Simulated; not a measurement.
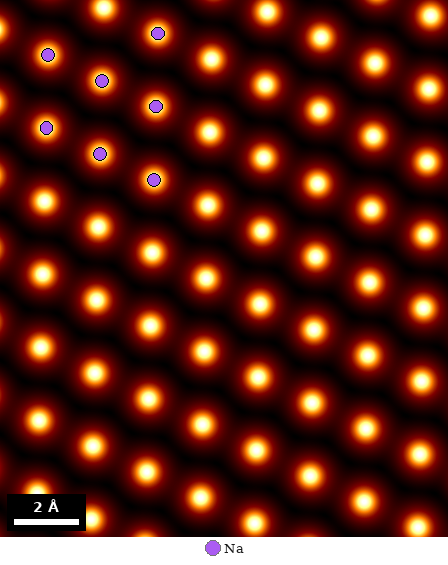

Map of the projected electrostatic potential of Na (Im-3m, No. 229) along [210]. Computed as the sum of neutral-atom potentials (tabulated electron scattering factors, B = 0.3 Å²) projected along the beam and smoothed by 0.25 Å; brighter is more positive. The display is stretched by a gamma of 0.6; percentages refer to the linear signal. Structure used: the input geometry of a calculation.

Coloured dots in one corner mark the columns of the model.

Describe what the image shows.

Answer. The columns repeat on a centred rectangular net of 1.87 × 4.17 Å (plane group c2mm). All columns are alike (Na). The shortest distance between visible columns is 1.87 Å in projection. Along the beam the structure repeats every 9.33 Å (by the cell; the image doesn't show it).

What mean inner potential do neutral atoms give for this crystal?

Answer. About 6 V (the sum of the forward scattering factors over the cell volume; bonding usually lowers the true value).

Timing: the PBEsol single point behind this took 2.5 s of wall time on 4 threads (processor not recorded). The program was a development build.
